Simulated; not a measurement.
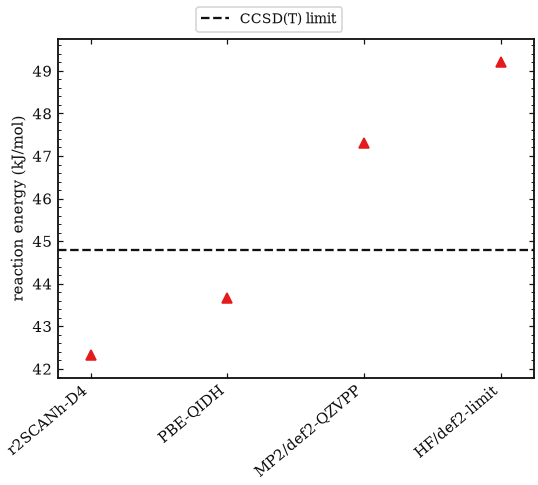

Electronic reaction energy of CH₅GeI ([CH3][GeH2][I]) + H₂S (S) → CH₆GeS ([CH3][GeH2][SH]) + HI (I) (SMILES in brackets) at several levels (functionals in def2-TZVPP unless a basis is named), isolated molecules at PBE0-D4 triple-zeta geometries, minima by their frequencies, no zero-point or thermal terms. The line is frozen-core CCSD(T) at the basis limit (MP2 extrapolated from triple and quadruple zeta, plus CCSD(T) less MP2 in a smaller set). PBE-QIDH holds a correlation term that converges slowly with the basis, so part of the distance to the limit is basis error. No dispersion term is added to PBE-QIDH. The distance of MP2/def2-QZVPP to the limit includes basis error. Core potentials past Kr. The limit lies 5.8 kJ/mol from CCSD(T)/def2-TZVPP, so the line itself is uncertain by a part of that.

**What do zero-point energy and temperature add?**

Zero-point change −3.5 kJ/mol; at 298.15 K and 1 bar the CCSD(T) limit plus thermal terms gives an enthalpy of reaction of 41.5 and a free energy of 42.7 kJ/mol (harmonic PBE0-D4 modes, ideal gas).

**What range do the values span, the line included?**

From 42.3 kJ/mol (r2SCANh-D4) to 49.2 kJ/mol (HF/def2-limit).

Caveats: no scalar relativity up to krypton; outer-core shells are correlated without core-valence functions, which makes the correlated values less sure; spin-orbit coupling is left out, and with I it can shift these values.
